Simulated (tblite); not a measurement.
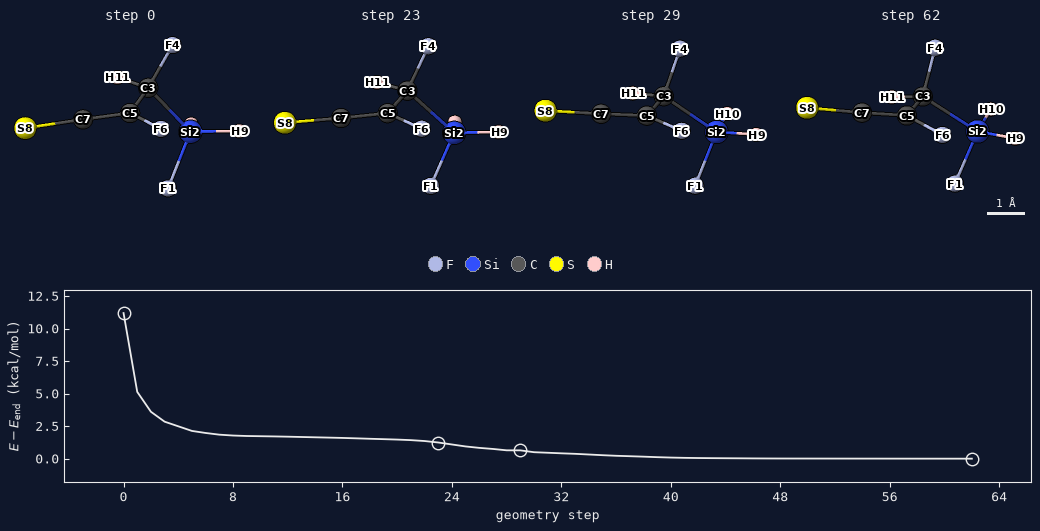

Frames of a relaxation of C₃H₃F₃SSi, marked on the history of the run. The picture is a ball-and-stick view, seen at a tilt.

All numbers below come from tblite, GFN2-xTB geometry optimisation, gas phase. 

What happens along the run?

Answer. The energy falls by 11.2 kcal/mol in 62 geometry steps. S8 moves most after the best rigid fit: 0.76 Å. By element the largest moves are S 0.76 Å, H 0.71 Å, F 0.68 Å, C 0.36 Å, Si 0.20 Å. Some distances before and after: F1–Si2 1.711 → 1.608 Å, C7–S8 1.619 → 1.554 Å, Si2–C3 1.875 → 1.932 Å, Si2–H10 1.489 → 1.451 Å. Bond angles that change, for instance: Si2–C3–C5 105.5° → 112.4°, H9–Si2–H10 111.8° → 118.0°, C3–C5–F6 121.5° → 115.7°. Groups turn about Si2–C3 by about 35°, C3–C5 by about 30°. From step 0 to 23: F1 moves most (0.25 Å), energy −9.95 kcal/mol. From step 23 to 29: S8 moves most (0.44 Å), energy −0.60 kcal/mol. From step 29 to 62: F and H atoms move most (0.19 Å), energy −0.64 kcal/mol.

The GFN2-xTB geometry optimisation behind this (11 atoms in its input) took 0.67 s on one thread of Arm Neoverse N1, with a peak memory of 0.18 GiB. The host was shared, so the time is rough.
